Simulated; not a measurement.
# Does disorder add resistance in series? Ru(0001) layers with 50 % V

Two lengths of the disordered region are known. What area resistance does the third give?

Set-up. Plane waves with PAW datasets at their recommended cutoffs (420 eV for most), Fermi-Dirac smearing; ballistic transmission by layer matching. The area resistance is RA = A (h/2e²)(1/T − 1/N), with T the zone-mean transmission per spin and N the lead's channels, both averaged over a few energies near the Fermi level; for magnets each spin is taken apart, with h/e², and the two conduct in parallel. Lateral cell 2x2, PBE, a fresh random draw for each length.

The runs, with one result withheld:

| length (Å) | channels N | RA (fΩ m²) |
| --- | --- | --- |
| 4.28 | 5.453 | 0.532 |
| 12.8 | 5.457 | 1.04 |
| 21.4 | 5.487 | ? |

Worked fit:

Ohm's law makes RA linear in the length: the slope is (1.04 − 0.532)/(12.8 − 4.28) = 0.0589 fΩ m² per Å, or 59 µΩ cm. Then 1.04 + 0.0589 × 8.56. Predicted: 1.54 fΩ m².

Check against the run:

1.70 fΩ m², so the prediction is 9.4 % too low. The three lengths together give 68 µΩ cm. The two increments are 0.50 and 0.66 fΩ m², roughly as Ohm's law has it, though with one draw for each length that is a weak test.

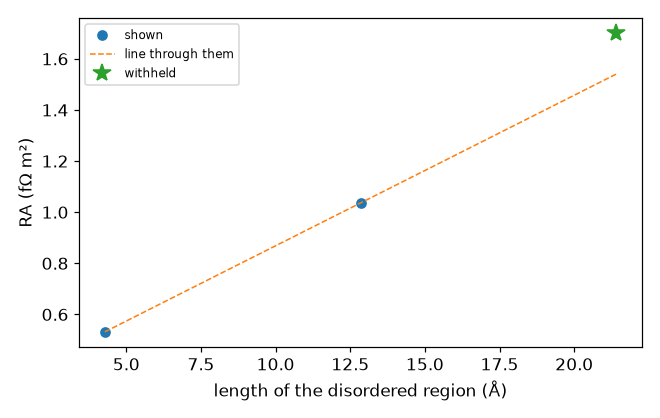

Area resistance against length.

**Limits.** The scatterers repeat sideways with the small cell. The slope is a raw one; a model of isotropic scattering puts it 1.01 times the bulk value over these lengths. Atoms sit unrelaxed on the host's lattice, and the pair may not mix at random in practice.

Measured cost of this study's runs, whether or not they are used above (SCF and transmission, PBE, k-mesh 5×5×1, cutoff 420 eV), all on 4 threads of AMD EPYC 9R14 (Zen 4), shared host:

| formula | atoms | wall time |
| --- | --- | --- |
| VRu11 | 48 | 5.1 min |
| V3Ru13 | 64 | 9.1 min |
| VRu3 | 80 | 15 min |
